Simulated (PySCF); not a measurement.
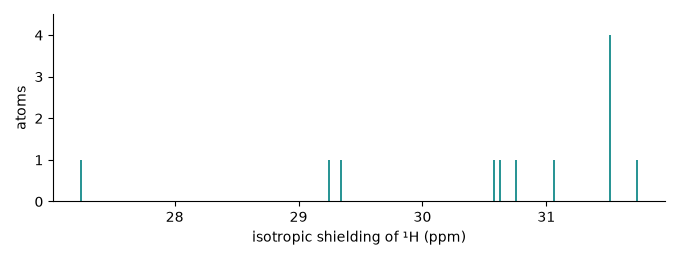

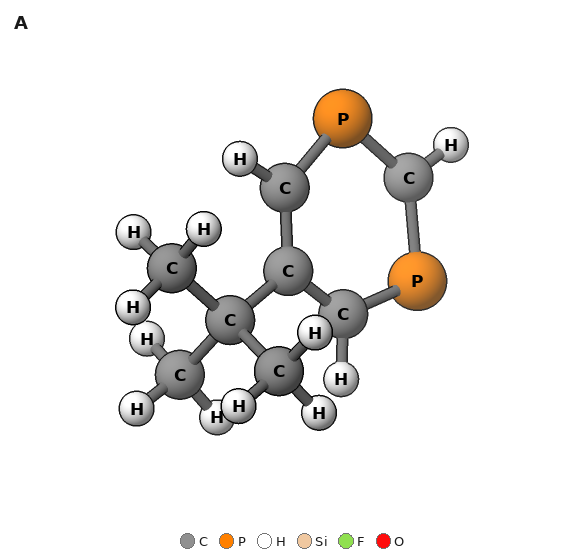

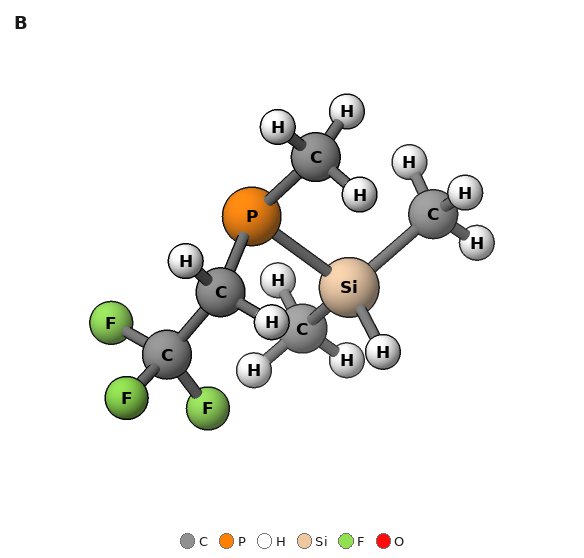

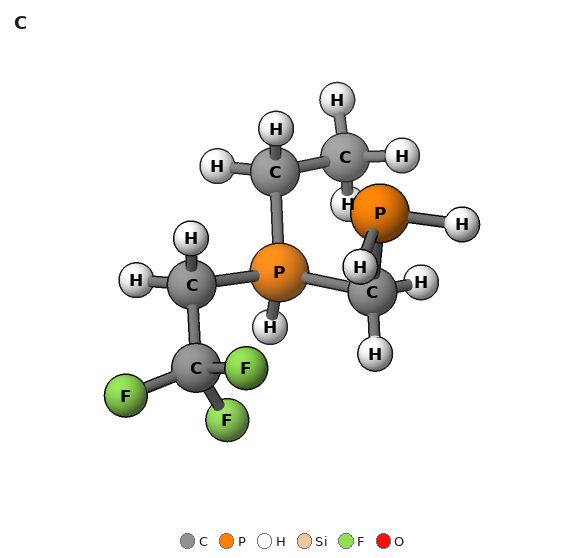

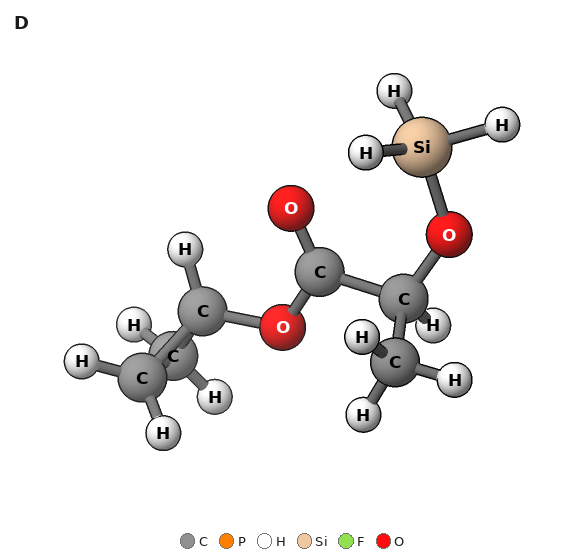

The sticks are computed shieldings of one of the molecules, for one fixed geometry (GFN2-xTB) with near-equal lines merged to their mean. Low shielding means a high chemical shift. Method: GIAO PBE0/pcSseg-1 NMR shielding, non-relativistic, gas phase (PySCF 2.14.0).

Which molecule gives this pattern?

Answer. B, `C[SiH](C)P(C)CC(F)(F)F`. Its 12 H atoms give lines at 27.24, 29.24, 29.34, 30.58, 30.63, 30.76, 31.06, 31.51 (4 atoms), 31.73 ppm.

The geometry is semi-empirical. Around P, Si such bond lengths and angles can be off by a tenth of an ångström or more and by several degrees, and values that hang on the shape move with them.

Time and hardware: 4 timed runs behind this (PBE0/pcSseg-1 NMR shielding; inputs of 22 atoms) took 2.4 to 3 min of wall time each, on one thread (processor not recorded).
